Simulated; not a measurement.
# GeBr2: a trial structure relaxed, part 3 of 3

Aim: relax a trial structure of GeBr2 and see where it ends.

DFT PBE, scalar-relativistic, plane waves, PAW.

## 4. Coarse relaxation, continued

The end of the coarse run is made exact in the group found at a tolerance of 0.06 Å and reduced to its primitive cell.

File input.yaml:

```yaml
crystal:
  lattice:
    - [4.8447839134, 0.0, 0.0]
    - [0.0, 4.8447839134, 0.0]
    - [0.0, 0.0, 3.7761510975]
  atoms:
    - { symbol: Ge, position: [0.0, 0.0, 0.0] }
    - { symbol: Br, position: [0.0, 0.5, 0.5] }
    - { symbol: Br, position: [0.5, 0.0, 0.5] }
basis:
  ecutwfc: 420
kpoints:
  mp_grid: { grid: [4, 4, 4] }
hamiltonian:
  xc: pbe
scf:
  occupations: { method: gaussian, width: 0.1 }
  lower_state_search: "off"
output:
  forces: true
  stress: true
  eigenvalues: true
relax:
  adjacent_minimum: "off"
  f_tol: 0.04
  max_steps: 70
  cell: { stress_tol: 0.4 }
```

The run is started by

```bash
> dft run input.yaml --threads 1 --pin off --max-ram 2560MiB --backend cpu --events-out ev --progress --plain --runs-dir out
```

Log (excerpt; [...] marks lines left out):

```text
Warning: RAYON_NUM_THREADS=1 ignored (pool sized by the plan → 1); use --threads N
[...]
Pseudopotentials: kind: paw
Pseudopotential: Ge, paw, valence charge 14, recommended cutoff 420 eV (normal), Ge.paw
Pseudopotential: Br, paw, valence charge 7, recommended cutoff 420 eV (normal), Br.paw
Functional definition: PBE
[...]
Crystal: 3 atoms, lattice volume = 88.634 Å³
[...]
  F+E_penalty+E_count = -9862.07996459 eV   max|allowed force component| = 6.377e-30 eV/Å   (the final SCF, on the basis selected at the relaxed cell)
  cell:  # Å, volume = 85.9895 Å³
    - [4.878892160648439, 0.0, 0.0]
    - [0.0, 4.878892160648439, 0.0]
    - [0.0, 0.0, 3.6124606879316374]
  atoms:
    - { symbol: Ge, position: [1.1180432534064774e-35, 8.281801877085019e-37, 0.0] }
    - { symbol: Br, position: [-6.211351407813763e-36, 0.5, 0.49999999999999994] }
    - { symbol: Br, position: [0.5, -7.2465766424493886e-37, 0.49999999999999994] }
```

Run time: 11 s. Hardware: 1 thread of Intel Xeon at 2.70GHz, shared host; peak memory 0.38 GiB.

Step by step:

| step | E - E(step 1) (eV/cell) | largest force component (eV/Å) | pressure (GPa) | volume (Å³) |
| --- | --- | --- | --- | --- |
| 1 | 0.0000 | 0.0000 | -0.96 | 88.63 |
| 2 | -0.0431 | 0.0000 | -0.14 | 86.28 |
| 3 | -0.0447 | 0.0000 | -0.02 | 85.99 |
| 4 | -0.0445 | 0.0000 | -0.02 | 85.99 |

Step 1 is the start. Step 4 repeats the geometry before it on a plane-wave basis chosen anew for that cell, so its energy need not be comparable with the rows above.

|  | before | after | change |
| --- | --- | --- | --- |
| a (Å) | 4.845 | 4.879 | +0.7 % |
| b (Å) | 4.845 | 4.879 | +0.7 % |
| c (Å) | 3.776 | 3.612 | -4.3 % |
| volume (Å³/atom) | 29.54 | 28.66 | -3.0 % |
| shortest distance (Å) | 3.071 | 3.035 | -1.2 % |
| space group (0.01 Å) | P4/mmm | P4/mmm | same |

The run keeps the 16 symmetry operations of the start, so it could not have lowered the symmetry.

## 5. Another rough relaxation

The end of the coarse run is made exact in the group found at a tolerance of 0.06 Å and reduced to its primitive cell.

Changes to input.yaml since step 4:

```diff
@@ -2,5 +2,5 @@
   lattice:
-    - [4.8447839134, 0.0, 0.0]
-    - [0.0, 4.8447839134, 0.0]
-    - [0.0, 0.0, 3.7761510975]
+    - [4.8788921606, 0.0, 0.0]
+    - [0.0, 4.8788921606, 0.0]
+    - [0.0, 0.0, 3.6124606879]
   atoms:
@@ -12,3 +12,3 @@
 kpoints:
-  mp_grid: { grid: [4, 4, 4] }
+  mp_grid: { grid: [4, 4, 6] }
 hamiltonian:
```

The run is started by

```bash
> dft run input.yaml --threads 1 --pin off --max-ram 2560MiB --backend cpu --events-out ev --progress --plain --runs-dir out
```

Log (excerpt; [...] marks lines left out):

```text
[...]
relax step   3: F+E_penalty+E_count = -9862.10077329 eV  Δ(F+E_penalty+E_count) = +2.309e-5 eV  max|allowed force component| = 1.118e-30 eV/Å  Δτ_max = 0.0000 Å  P = -0.019 GPa  Ω = 85.706 Å³  stress off target by 4.45e-2 GPa  SCF on the basis re-selected at this cell (its energy is not [...]
SCF converged after 5 iterations
Free energy (F): -9862.100773 eV
[...]
E sigma→0 (E₀):  -9862.100033 eV
[...]
  cell:  # Å, volume = 85.7056 Å³
    - [4.885737407302654, -1.0644285624546276e-34, 0.0]
    - [-1.0644285624546276e-34, 4.885737407302654, 0.0]
    - [0.0, 0.0, 3.590450253035632]
  atoms:
    - { symbol: Ge, position: [2.0559759873403854e-37, 1.027987993670193e-37, 0.0] }
    - { symbol: Br, position: [-4.111951974680762e-37, 0.5, 0.4999999999999999] }
    - { symbol: Br, position: [0.5, -5.139939968350735e-38, 0.4999999999999999] }
```

It took 10 s on 1 thread of Intel Xeon at 2.70GHz, shared host; peak memory 0.38 GiB.

## 6. Relaxation on the finer mesh

The end of the coarse run is made exact in the group found at a tolerance of 0.06 Å and reduced to its primitive cell.

File input.yaml:

```yaml
crystal:
  lattice:
    - [4.8857374073, 0.0, 0.0]
    - [0.0, 4.8857374073, 0.0]
    - [0.0, 0.0, 3.590450253]
  atoms:
    - { symbol: Ge, position: [0.0, 0.0, 0.0] }
    - { symbol: Br, position: [0.0, 0.5, 0.5] }
    - { symbol: Br, position: [0.5, 0.0, 0.5] }
basis:
  ecutwfc: 420
kpoints:
  mp_grid: { grid: [10, 10, 14] }
hamiltonian:
  xc: pbe
scf:
  occupations: { method: gaussian, width: 0.1 }
output:
  forces: true
  stress: true
  eigenvalues: true
  write_density: true
  write_potential: true
  elf: true
  volumetric_format: npy
relax:
  adjacent_minimum: "off"
  f_tol: 0.01
  max_steps: 80
  cell: { stress_tol: 0.05 }
```

The run is started by

```bash
> dft run input.yaml --threads 1 --pin off --max-ram 2560MiB --backend cpu --events-out ev --progress --plain --runs-dir out
```

Log (excerpt; [...] marks lines left out):

```text
Warning: RAYON_NUM_THREADS=1 ignored (pool sized by the plan → 1); use --threads N
[...]
Pseudopotentials: kind: paw
Pseudopotential: Ge, paw, valence charge 14, recommended cutoff 420 eV (normal), Ge.paw
Pseudopotential: Br, paw, valence charge 7, recommended cutoff 420 eV (normal), Br.paw
Functional definition: PBE
[...]
Crystal: 3 atoms, lattice volume = 85.706 Å³
[...]
  cell:  # Å, volume = 85.5297 Å³
    - [4.880376519645545, -4.268391212570772e-34, 1.7073564850283088e-33]
    - [0.0, 4.880376519645545, 2.134195606285386e-34]
    - [1.2547089646020899e-33, 1.5683862057526123e-34, 3.5909591287468325]
  atoms:
    - { symbol: Ge, position: [1.539821570029929e-36, 2.627962146184412e-35, 8.032083083751741e-36] }
    - { symbol: Br, position: [-3.0796431400598644e-36, 0.5, 0.5000000000000001] }
    - { symbol: Br, position: [0.5, -2.2994668779113608e-35, 0.5000000000000001] }
```

It took 57 s on 1 thread of Intel Xeon at 2.70GHz, shared host; peak memory 0.54 GiB.

Step by step:

| step | E - E(step 1) (eV/cell) | largest force component (eV/Å) | pressure (GPa) | volume (Å³) |
| --- | --- | --- | --- | --- |
| 1 | 0.0000 | 0.0000 | -0.08 | 85.71 |
| 2 | -0.0001 | 0.0000 | 0.00 | 85.53 |
| 3 | -0.0001 | 0.0000 | 0.00 | 85.53 |

Step 1 is the start. Step 3 repeats the geometry before it on a plane-wave basis chosen anew for that cell, so its energy need not be comparable with the rows above.

|  | before | after | change |
| --- | --- | --- | --- |
| a (Å) | 4.886 | 4.880 | -0.1 % |
| b (Å) | 4.886 | 4.880 | -0.1 % |
| c (Å) | 3.590 | 3.591 | 0.0 % |
| volume (Å³/atom) | 28.57 | 28.51 | -0.2 % |
| shortest distance (Å) | 3.032 | 3.030 | -0.1 % |
| space group (0.01 Å) | P4/mmm | P4/mmm | same |

Forces and stress were held to the start's 16 operations: a distortion of lower symmetry was not tested.

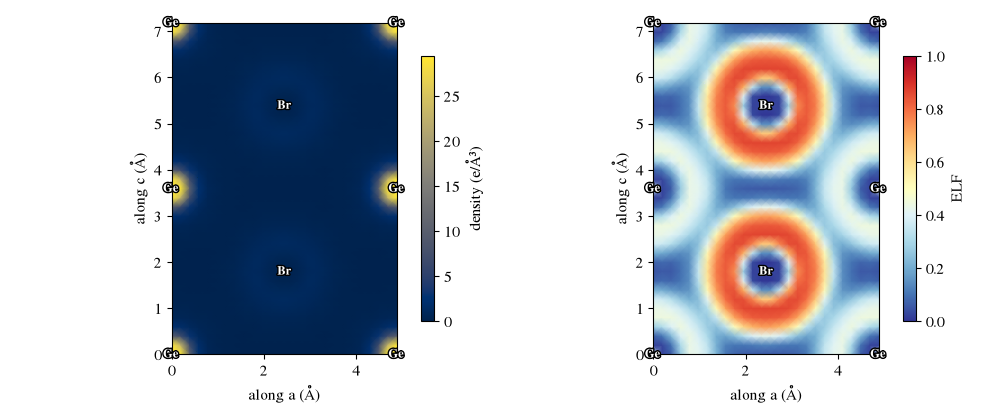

Density (left) and ELF (right) in a lattice plane of the grid's cell (edges 4.88 and 3.59 Å, at 0.000 of the third edge), which holds Ge and Br. Only atoms in the plane are labelled; the density scale stops at 29.44 e/Å³. Both are smooth fields of the valence electrons: close to the nuclei they are not physical.

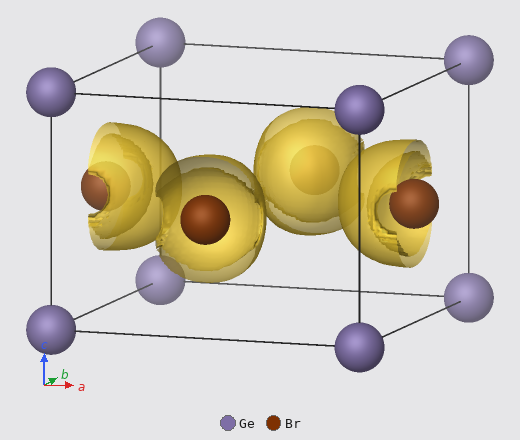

Surface of ELF = 0.85, drawn in one cell.

Outside the cores ELF peaks at 0.91 beside Br, off the lines to its neighbours, 0.8 Å from Br.

## 7. Variant: occupations.method tetrahedron_uncorrected, width left out

File input.yaml:

```yaml
crystal:
  lattice:
    - [4.8803765196, 0.0, 0.0]
    - [0.0, 4.8803765196, 0.0]
    - [0.0, 0.0, 3.5909591287]
  atoms:
    - { symbol: Ge, position: [0.0, 0.0, 0.0] }
    - { symbol: Br, position: [0.0, 0.5, 0.5] }
    - { symbol: Br, position: [0.5, 0.0, 0.5] }
basis:
  ecutwfc: 420
kpoints:
  mp_grid: { grid: [10, 10, 14] }
hamiltonian:
  xc: pbe
scf:
  occupations: { method: tetrahedron_uncorrected }
output:
  forces: true
  eigenvalues: true
  stress: true
```

The run is started by

```bash
> dft run input.yaml --threads 1 --pin off --max-ram 2560MiB --backend cpu --events-out ev --progress --plain --runs-dir out
```

Log (excerpt; [...] marks lines left out):

```text
Warning: RAYON_NUM_THREADS=1 ignored (pool sized by the plan → 1); use --threads N
[...]
Pseudopotentials: kind: paw
Pseudopotential: Ge, paw, valence charge 14, recommended cutoff 420 eV (normal), Ge.paw
Pseudopotential: Br, paw, valence charge 7, recommended cutoff 420 eV (normal), Br.paw
Functional definition: PBE
[...]
Crystal: 3 atoms, lattice volume = 85.530 Å³
[...]
  atom   3  Br    -0.00000000     0.00000000     0.00000000
[...]
--- Stress (GPa, compression-positive) ---
        0.000859       0.000000       0.000000
        0.000000       0.000859       0.000000
        0.000000       0.000000       0.024890
  P = ⅓ Tr σ = 0.0089 GPa (0.089 kbar)
--- Band table (eV; the first three rows and the last of 168) ---
  k-point 0: bands = ["-21.0846", "-21.0810", "-21.0798", "-21.0735", "-21.0735", "-10.6784", "-9.5143", "-2.7746", "-0.0578", "-0.0578", "2.3607", "3.3223", "3.3223", "3.7050", "8.6781", "8.6781", "8.7848", "8.9876"]
[...]
```

Run time: 16 s. Hardware: 1 thread of Intel Xeon at 2.70GHz, shared host; peak memory 0.5 GiB.

| run | ending | energy change | pressure (GPa) | gap (eV) | force (eV/Å) | cycles | time |
| --- | --- | --- | --- | --- | --- | --- | --- |
| step 6 | converged | 0 | 0.0 | 0.00 | 0.00 | - | 57 s |
| variant | converged | +0.4 meV/atom (σ→0) | 0.0 | 0.00 | 0.00 | 7 | 16 s |

Changing the smearing leaves the energy as it was (+0.4 meV/atom).

## 8. Summary of results

This closing draws on all 3 parts. Changes of volume or cell count from the first structure of part 1.

| quantity | value |
| --- | --- |
| symmetry at the end (tolerance 0.05 Å) | space group P4/mmm (No. 123) |
| conventional cell | a = 4.880 Å, b = 4.880 Å, c = 3.591 Å, α = 90.00°, β = 90.00°, γ = 90.00° |
| volume | 28.51 Å³/atom |
| energy over the elements | -0.25 eV/atom |
| gap on the mesh | none (metal) |

In words: The space group P4/mmm (No. 123) is kept, and the volume per atom shrinks by 6.8 % from the first guess. A negative formation energy is needed for stability but isn't enough; other structures and compounds were not set against it here. No finished test with a distortion of lower symmetry is shown, so the end may be a saddle point.
